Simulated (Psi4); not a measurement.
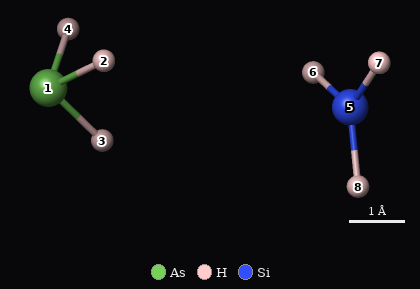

*The structure (ball-and-stick view, seen at a tilt; atoms are numbered from 1 in the order of the input).*

**SiAsH₆ (charge +1): interaction calculation (part 1 of 2)**

The run: interaction calculation of SiAsH₆, charge +1. Method and program: SAPT0/heavy-aug-cc-pVDZ, RHF (Psi4 1.11).

The input (calc.py)
```python
import psi4

psi4.set_memory('1600 MB')
psi4.set_num_threads(1)
psi4.set_output_file('output.dat', False)

m = psi4.geometry("""
0 1
As    -0.215800     0.487620    -0.346000
H      0.349900     0.630320     1.059400
H     -1.068000    -0.705480     0.061100
H      0.933900    -0.412470    -0.774500
--
1 1
Si    -0.070580    -2.380860     4.554780
H      0.540340    -2.746390     3.266400
H      0.762980    -1.824720     5.633060
H     -1.514990    -2.571420     4.764950
symmetry c1
no_reorient
no_com
""")

options = {'basis': 'heavy-aug-cc-pVDZ', 'scf_type': 'df', 'freeze_core': 'true', 'df_basis_scf': 'def2-universal-jkfit'}
psi4.set_options(options)

e = psi4.energy("sapt0")
print(f'total energy {e:.8f} hartree = {e * 27.211386:.5f} eV')
```

Machine: 1 thread of Intel Xeon (Granite Rapids), 32 GiB of memory available, shared host.

Command:
```bash
python calc.py
```

Output
```
Psi4 1.11 release

   => Loading Basis Set <=

    Name: HEAVY-AUG-CC-PVDZ
    Role: ORBITAL
    Keyword: BASIS

   => Loading Basis Set <=

    Name: HEAVY-AUG-CC-PVDZ
    Role: ORBITAL
    Keyword: BASIS

  //>>>>>>>>>>>>>>>>>>>>>>>>>>>>>>>>>>>//
  //              Dimer HF             //
  //<<<<<<<<<<<<<<<<<<<<<<<<<<<<<<<<<<<//

   => Loading Basis Set <=

    Name: HEAVY-AUG-CC-PVDZ
    Role: ORBITAL
    Keyword: BASIS

         ---------------------------------------------------------
                                   SCF
                              RHF Reference
                        1 Threads,   1525 MiB Core
         ---------------------------------------------------------

  ==> Geometry <==

    Molecular point group: c1
    Full point group: C1

    Geometry (in Angstrom), charge = 1, multiplicity = 1:

       Center              X                  Y                   Z               Mass
    ------------   -----------------  -----------------  -----------------  -----------------
         AS          -0.215800000000     0.487620000000    -0.346000000000    74.921594570000
         H            0.349900000000     0.630320000000     1.059400000000     1.007825032230
         H           -1.068000000000    -0.705480000000     0.061100000000     1.007825032230
         H            0.933900000000    -0.412470000000    -0.774500000000     1.007825032230
         SI          -0.070580000000    -2.380860000000     4.554780000000    27.976926534650
         H            0.540340000000    -2.746390000000     3.266400000000     1.007825032230
         H            0.762980000000    -1.824720000000     5.633060000000     1.007825032230
         H           -1.514990000000    -2.571420000000     4.764950000000     1.007825032230

  Running in c1 symmetry.

  Rotational constants: A =      0.92321  B =      0.01988  C =      0.01971 [cm^-1]
  Rotational constants: A =  27677.11139  B =    596.00847  C =    590.80376 [MHz]
  Nuclear repulsion =  108.356116616437632

  Charge       = 1
  Multiplicity = 1
  Electrons    = 52
  Nalpha       = 26
  Nbeta        = 26

  ==> Algorithm <==

  SCF Algorithm Type is DF.
  DIIS enabled.
  MOM disabled.
  Fractional occupation disabled.
  Guess Type is SAD.
  Energy threshold   = 1.00e-08
  Density threshold  = 1.00e-08
  Integral threshold = 1.00e-12

  ==> Primary Basis <==

  Basis Set: HEAVY-AUG-CC-PVDZ
    Blend: HEAVY-AUG-CC-PVDZ
    Number of shells: 43
    Number of basis functions: 93
    Number of Cartesian functions: 98
    Spherical Harmonics?: true
    Max angular momentum: 2

   => Loading Basis Set <=

    Name: DEF2-UNIVERSAL-JKFIT
    Role: JKFIT
    Keyword: DF_BASIS_SCF

  ==> Integral Setup <==

  DFHelper Memory: AOs need 0.035 GiB; user supplied 1.118 GiB.
  SCF_SUBTYPE=INCORE selected. In-core MEM_DF algorithm will be used.
  Using in-core AOs.

  ==> MemDFJK: Density-Fitted J/K Matrices <==

    J tasked:                   Yes
    K tasked:                   Yes
    wK tasked:                   No
    Memory [MiB]:              1144
    Algorithm:                 Core
    Schwarz Cutoff:           1E-12
    Mask sparsity (%):       5.8041
    Fitting Condition:        1E-10

   => Auxiliary Basis Set <=

  Basis Set: DEF2-UNIVERSAL-JKFIT
    Blend: DEF2-UNIVERSAL-JKFIT
    Number of shells: 134
    Number of basis functions: 502
    Number of Cartesian functions: 646
    Spherical Harmonics?: true
    Max angular momentum: 5

  Minimum eigenvalue in the overlap matrix is 7.8097178529E-03.
  Reciprocal condition number of the overlap matrix is 1.6652904723E-03.
    Using symmetric orthogonalization.

  ==> Pre-Iterations <==

  SCF Guess: Superposition of Atomic Densities via on-the-fly atomic UHF (no occupation information).

   -------------------------
    Irrep   Nso     Nmo
   -------------------------
     A         93      93
   -------------------------
    Total      93      93
   -------------------------

  ==> Iterations <==

                           Total Energy        Delta E     RMS |[F,P]|

   @DF-RHF iter SAD: -2522.14361892005263   -2.52214e+03   0.00000e+00
   @DF-RHF iter   1: -2525.67579220298740   -3.53217e+00   1.16232e-02 ADIIS/DIIS
   @DF-RHF iter   2: -2525.68161098892506   -5.81879e-03   7.69795e-03 ADIIS/DIIS
   @DF-RHF iter   3: -2526.21571286010203   -5.34102e-01   1.92642e-03 ADIIS/DIIS
   @DF-RHF iter   4: -2526.24597978621887   -3.02669e-02   4.41670e-04 ADIIS/DIIS
   @DF-RHF iter   5: -2526.24867106642705   -2.69128e-03   6.93577e-05 DIIS
   @DF-RHF iter   6: -2526.24879995514038   -1.28889e-04   2.00881e-05 DIIS
   @DF-RHF iter   7: -2526.24881098857986   -1.10334e-05   4.05804e-06 DIIS
   @DF-RHF iter   8: -2526.24881149795056   -5.09371e-07   6.62919e-07 DIIS
   @DF-RHF iter   9: -2526.24881150756573   -9.61518e-09   1.33536e-07 DIIS
   @DF-RHF iter  10: -2526.24881150790225   -3.36513e-10   3.06453e-08 DIIS
   @DF-RHF iter  11: -2526.24881150792362   -2.13731e-11   6.35692e-09 DIIS
  Energy and wave function converged.

  ==> Post-Iterations <==

    Orbital Energies [Eh]
    ---------------------

    Doubly Occupied:

       1A   -432.727523     2A    -69.123624     3A    -56.446399
       4A    -50.292760     5A    -50.292700     6A    -50.292176
       7A     -8.143622     8A     -6.467632     9A     -5.997829
      10A     -5.997594    11A     -5.993951    12A     -4.574336
      13A     -4.570730    14A     -4.570714    15A     -2.225174
      16A     -2.224684    17A     -2.220399    18A     -2.220214
      19A     -2.217280    20A     -0.985978    21A     -0.931480
      22A     -0.770839    23A     -0.770184    24A     -0.595280
      25A     -0.592171    26A     -0.477456

    Virtual:

      27A     -0.242552    28A     -0.101957    29A     -0.079799
      30A     -0.078931    31A     -0.076873    32A     -0.056543
      33A     -0.050525    34A     -0.048283    35A     -0.014134
      36A     -0.008627    37A      0.004112    38A      0.009575
      39A      0.018072    40A      0.040606    41A      0.058504
      42A      0.071054    43A      0.105451    44A      0.156800
      45A      0.163331    46A      0.167081    47A      0.177555
      48A      0.199563    49A      0.221649    50A      0.258867
      51A      0.261547    52A      0.298581    53A      0.314865
      54A      0.320416    55A      0.347684    56A      0.388719
      57A      0.390707    58A      0.401938    59A      0.423109
      60A      0.443321    61A      0.541934    62A      0.554042
      63A      0.574723    64A      0.610636    65A      0.621122
      66A      0.661532    67A      0.772348    68A      0.782276
      69A      0.789037    70A      0.819010    71A      0.830015
      72A      0.947851    73A      0.960742    74A      1.146843
      75A      1.150864    76A      1.201161    77A      1.359541
      78A      1.403141    79A      1.457694    80A      1.458449
      81A      1.488497    82A      1.494553    83A      1.601751
      84A      1.602423    85A      1.716045    86A      1.719784
      87A      1.779321    88A      1.823471    89A      2.077047
      90A      2.077148    91A      2.141586    92A      2.144055
      93A      2.156350

    Final Occupation by Irrep:
              A
    DOCC [    26 ]
    NA   [    26 ]
    NB   [    26 ]

  @DF-RHF Final Energy: -2526.24881150792362

   => Energetics <=

    Nuclear Repulsion Energy =            108.3561166164376317
    One-Electron Energy =               -3725.7644015918644982
    Two-Electron Energy =                1091.1594734675029486
    Total Energy =                      -2526.2488115079240742

Computation Completed

Properties will be evaluated at   0.000000,   0.000000,   0.000000 [a0]

Properties computed using the SCF density matrix

 Multipole Moments:

 ------------------------------------------------------------------------------------
     Multipole            Electronic (a.u.)      Nuclear  (a.u.)        Total (a.u.)
 ------------------------------------------------------------------------------------

 L = 1.  Multiply by 2.5417464519 to convert [e a0] to [Debye]
 Dipole X            :         15.2310194          -15.3169672           -0.0859478
 Dipole Y            :         42.5385399          -46.9988871           -4.4603473
 Dipole Z            :       -117.0181992          125.4009596            8.3827604
 Magnitude           :                                                    9.4959337

 ------------------------------------------------------------------------------------

	total time  =          2 seconds =       0.03 minutes

  //>>>>>>>>>>>>>>>>>>>>>>>>>>>>>>>>>>>//
  //            Monomer A HF           //
  //<<<<<<<<<<<<<<<<<<<<<<<<<<<<<<<<<<<//

  ==> Geometry <==

    Molecular point group: c1
    Full point group: C1

    Geometry (in Angstrom), charge = 0, multiplicity = 1:

       Center              X                  Y                   Z               Mass
    ------------   -----------------  -----------------  -----------------  -----------------
         AS          -0.215800000000     0.487620000000    -0.346000000000    74.921594570000
         H            0.349900000000     0.630320000000     1.059400000000     1.007825032230
         H           -1.068000000000    -0.705480000000     0.061100000000     1.007825032230
         H            0.933900000000    -0.412470000000    -0.774500000000     1.007825032230
      Gh(SI)         -0.070580000000    -2.380860000000     4.554780000000    27.976926534650
      Gh(H)           0.540340000000    -2.746390000000     3.266400000000     1.007825032230
      Gh(H)           0.762980000000    -1.824720000000     5.633060000000     1.007825032230
      Gh(H)          -1.514990000000    -2.571420000000     4.764950000000     1.007825032230

  Running in c1 symmetry.

  Rotational constants: A =      0.92321  B =      0.01988  C =      0.01971 [cm^-1]
  Rotational constants: A =  27677.11139  B =    596.00847  C =    590.80376 [MHz]
  Nuclear repulsion =   35.153222922612201

  Charge       = 0
  Multiplicity = 1
  Electrons    = 36
  Nalpha       = 18
  Nbeta        = 18

  ==> Iterations <==

                           Total Energy        Delta E     RMS |[F,P]|

   @DF-RHF iter SAD: -2232.05300867310689   -2.23205e+03   0.00000e+00
   @DF-RHF iter   1: -2235.36992298282530   -3.31691e+00   1.14384e-02 ADIIS/DIIS
   @DF-RHF iter   2: -2235.83743860336199   -4.67516e-01   4.30130e-03 ADIIS/DIIS
   @DF-RHF iter   3: -2235.89821199973403   -6.07734e-02   3.22157e-04 ADIIS/DIIS
   @DF-RHF iter   4: -2235.89971040456203   -1.49840e-03   7.77935e-05 DIIS
   @DF-RHF iter   5: -2235.89982763009994   -1.17226e-04   1.30889e-05 DIIS
   @DF-RHF iter   6: -2235.89983023593322   -2.60583e-06   1.66030e-06 DIIS
   @DF-RHF iter   7: -2235.89983027385688   -3.79237e-08   2.25278e-07 DIIS
   @DF-RHF iter   8: -2235.89983027447624   -6.19366e-10   3.54207e-08 DIIS
   @DF-RHF iter   9: -2235.89983027449171   -1.54614e-11   6.11222e-09 DIIS
  Energy and wave function converged.

  ==> Post-Iterations <==

    Final Occupation by Irrep:
              A
    DOCC [    18 ]
    NA   [    18 ]
    NB   [    18 ]

  @DF-RHF Final Energy: -2235.89983027449171

   => Energetics <=

    Nuclear Repulsion Energy =             35.1532229226122013
    One-Electron Energy =               -3185.8770912299614793
    Two-Electron Energy =                 914.8240380328577430
    Total Energy =                      -2235.8998302744912507

Computation Completed

Properties will be evaluated at   0.000000,   0.000000,   0.000000 [a0]

Properties computed using the SCF density matrix

 Multipole Moments:
```

Timing: the Psi4 run behind this (8 atoms in its input) took 6.6 s on one thread of Intel Xeon 6975P-C (Granite Rapids). The machine was shared with other jobs.
